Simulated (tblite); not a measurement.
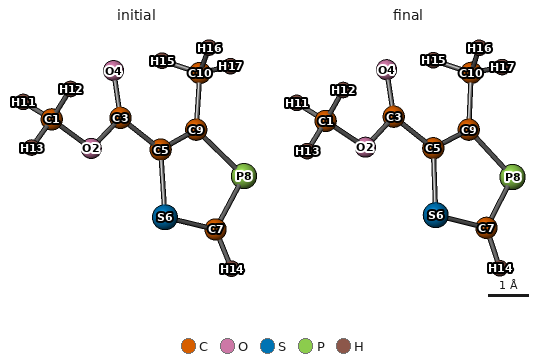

The structure of C$_{6}$H$_{7}$O$_{2}$PS before (left) and after (right) a relaxation, at one scale.

A ball-and-stick model, seen from a free direction.

All numbers below come from GFN2-xTB geometry optimisation, gas phase in tblite. 

**What changed between the two?**

H13 moves most after the best rigid fit: 0.14 Å. Largest moves by element: H 0.14 Å, P 0.12 Å, O 0.08 Å, C 0.07 Å, S 0.06 Å. Near-neighbour distances that change, for instance: C7–P8 1.812 → 1.708 Å, P8–C9 1.863 → 1.776 Å, C5–C9 1.400 → 1.372 Å, C1–O2 1.442 → 1.418 Å. Among the angles between lasting bonds that change: P8–C7–H14 118.5° → 124.3°, P8–C9–C10 115.8° → 120.7°, S6–C7–H14 121.1° → 116.5°. Over 43 geometry steps the energy falls by 0.378 eV.
